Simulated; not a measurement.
```sh
dft run in.yaml --threads 2 --pin off --events-out ev --progress --plain --max-ram 4352MiB
```

```yaml
crystal:
  periodic: [false, false, false]
  atoms:
    - {symbol: B, position_ang: [-0.315534, 2.121293, 0.479182]}
    - {symbol: Al, position_ang: [-0.099477, 0.391910, -0.739569]}
    - {symbol: C, position_ang: [0.401350, -2.515699, -0.023843]}
    - {symbol: O, position_ang: [0.215437, -1.231104, 0.374027]}
    - {symbol: H, position_ang: [0.640831, 2.771405, 0.763559]}
    - {symbol: H, position_ang: [-1.393266, 2.440600, 0.872510]}
    - {symbol: H, position_ang: [-0.057332, -0.306690, -2.138213]}
    - {symbol: H, position_ang: [0.257214, -1.192420, 1.346875]}
    - {symbol: H, position_ang: [0.333810, -2.434220, -1.129279]}
basis:
  gaussian: {orbitals: def2-TZVPP}
total_charge: 1
hamiltonian: {xc: {name: wB97M-V}}
```

Work out the structure from the coordinates.

The species is CH₅AlBO⁺. This geometry has Cs symmetry. Coordination: 1 B trigonal planar; 1 Al trigonal planar; 1 C bent; 1 O trigonal planar.

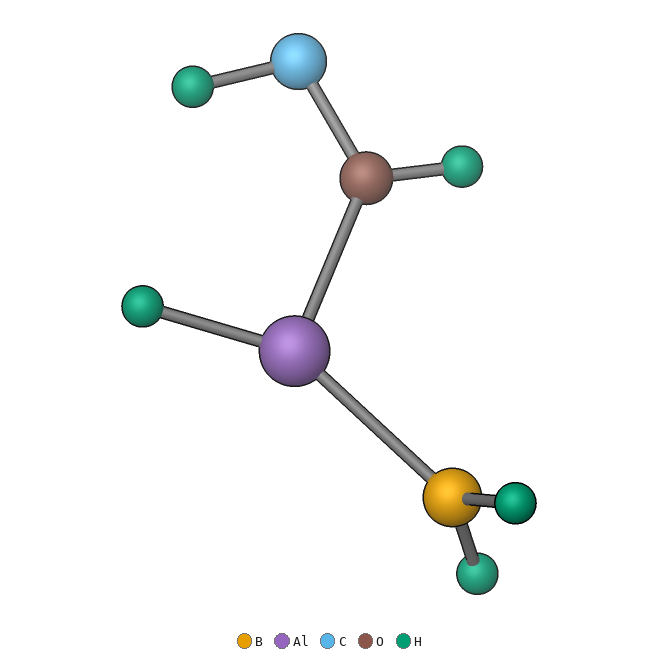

Cost: the wB97M-V/def2-TZVPP run behind this (9 atoms in its input) took 12 s (wall time) on 2 threads of Intel Xeon Platinum 8259CL. The host was shared, so the time is rough. The program was a development build.
